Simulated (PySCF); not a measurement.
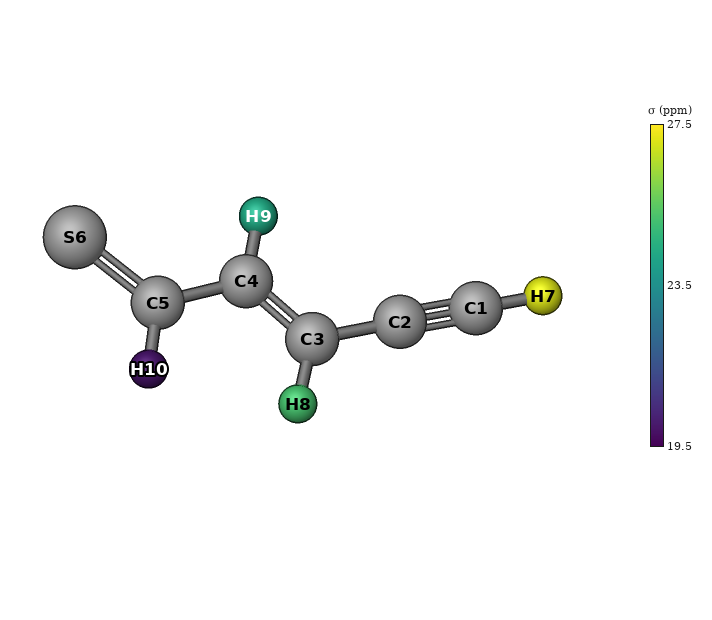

Atoms are coloured by their isotropic NMR shieldings (H only, the others grey). Computed geometry: PBE0-D3(BJ)/def2-SVP optimisation. No frequency run is at hand to confirm it as a minimum. Method: GIAO PBE0/def2-TZVP NMR shielding, non-relativistic, gas phase (PySCF 2.14.0).

List the isotropic NMR shieldings of the H atoms.

```json
{"atom": "H7", "σ (ppm)": "27.05"}
{"atom": "H8", "σ (ppm)": "25.19"}
{"atom": "H9", "σ (ppm)": "24.31"}
{"atom": "H10", "σ (ppm)": "19.97"}
```

Time and hardware: the PBE0/def2-TZVP NMR shielding run behind this (10 atoms in its input) took 22 s of wall time on one thread (processor not recorded).
